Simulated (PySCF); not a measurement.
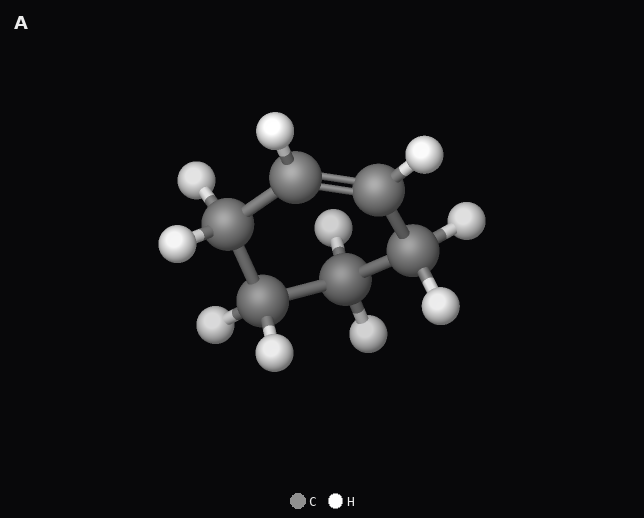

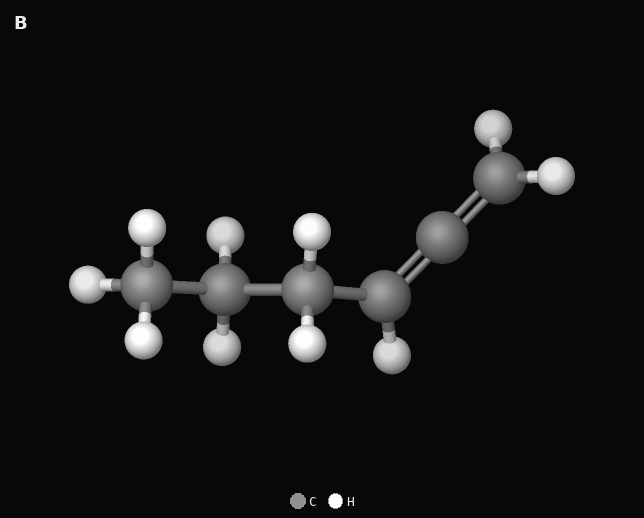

2 stationary structures of one formula. Geometries: PBE0-D3(BJ)/def2-SVP. Electronic energies: PBE0-D3(BJ)/def2-SVP (PySCF 2.14.0), without zero-point energy. No frequency run is at hand to confirm each as a minimum. Each is one conformer, not always the lowest.

> How are they related?

They are constitutional isomers of C6H10: A `C1=CCCCC1`, B `C=C=CCCC`.

> Rank them by energy, lowest first.

A is lowest; B lies 152.9 kJ/mol above it.

Cost: of two timed runs behind this (PBE0-D3(BJ)/def2-SVP geometry optimisation; inputs of 16 atoms), the shorter took 25 s of wall time and the longer 28 s, on one thread (processor not recorded).
